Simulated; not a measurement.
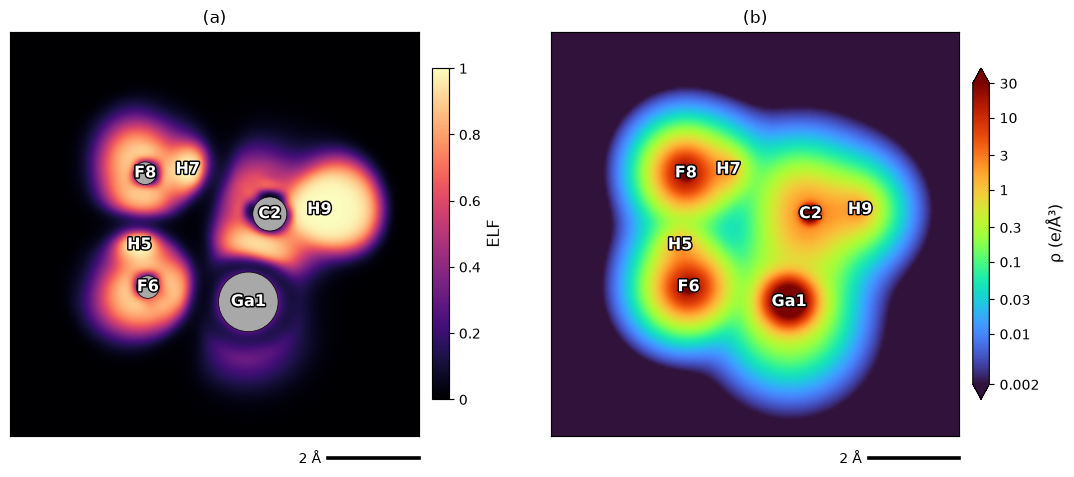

CH5Ga···HF···HF. (a) electron localisation function; (b) electron density on the plane of atoms Ga1, C2 and H9. Grey discs cover the atomic cores in the ELF map.

The reactant side of a reaction path; geometry: PBE0-D4/def2-TZVP; a saddle point, not a minimum.

These are results of an electronic-structure code, RKS PBE0-D4/def2-TZVPP, not measurements.

Input

```
crystal:
  periodic: [false, false, false]
  atoms:
    - {symbol: Ga, position_ang: [-1.279332, 0.010040, -0.667998]}
    - {symbol: C, position_ang: [0.688117, 0.296384, -0.899273]}
    - {symbol: H, position_ang: [-1.863085, -1.372213, -1.125797]}
    - {symbol: H, position_ang: [-2.175067, 1.285356, -0.488565]}
    - {symbol: H, position_ang: [-0.259316, -0.465029, 1.812859]}
    - {symbol: F, position_ang: [-1.160533, -0.499908, 1.517094]}
    - {symbol: H, position_ang: [1.491534, -0.058527, 0.974425]}
    - {symbol: F, position_ang: [1.324117, -0.292729, 1.869134]}
    - {symbol: H, position_ang: [0.881684, 0.568964, -1.941232]}
    - {symbol: H, position_ang: [1.278970, -0.614254, -0.735858]}
    - {symbol: H, position_ang: [1.072913, 1.142117, -0.314688]}
basis:
  gaussian: {orbitals: def2-TZVPP}
hamiltonian: {xc: pbe0, dispersion: d4}
output: {orbitals: {seedname: orbitals}}
```

Run with:

```sh
dft run in.yaml --threads 8 --pin off --events-out ev --progress --plain --max-ram 19148MiB
```

What do the fields say about this system?

- Atoms in the plane: Ga, C, H and F.
- Ga1···F6 (2.25 Å): the density falls to about 0.25 e/Å³ on the way; the ELF is about 0.10 at the midpoint.
- C–Ga (2.00 Å): ρ at the midpoint is about 0.73 e/Å³; the ELF peaks at about 0.95 in the valence shell of C, 0.7 Å from its nucleus, and is about 0.60 at the midpoint.
- F–H (0.94 Å): ρ at the midpoint is about 4.6 e/Å³; the ELF climbs to about 1 towards the hydrogen, as it does in any bond to H; an ordinary covalent bond to hydrogen.
- C–H (1.09 Å): ρ at the midpoint is about 1.9 e/Å³; the ELF climbs to about 1 towards the hydrogen; an ordinary covalent bond to hydrogen.
- The ELF also peaks beside F6 and F8, away from the bonds: lone-pair regions.

Time and hardware: the PBE0-D4/def2-TZVPP run behind this (11 atoms in its input) needed 1.4 s of wall time on 8 threads of Arm Neoverse V2. The host was shared, and the program was a development build.
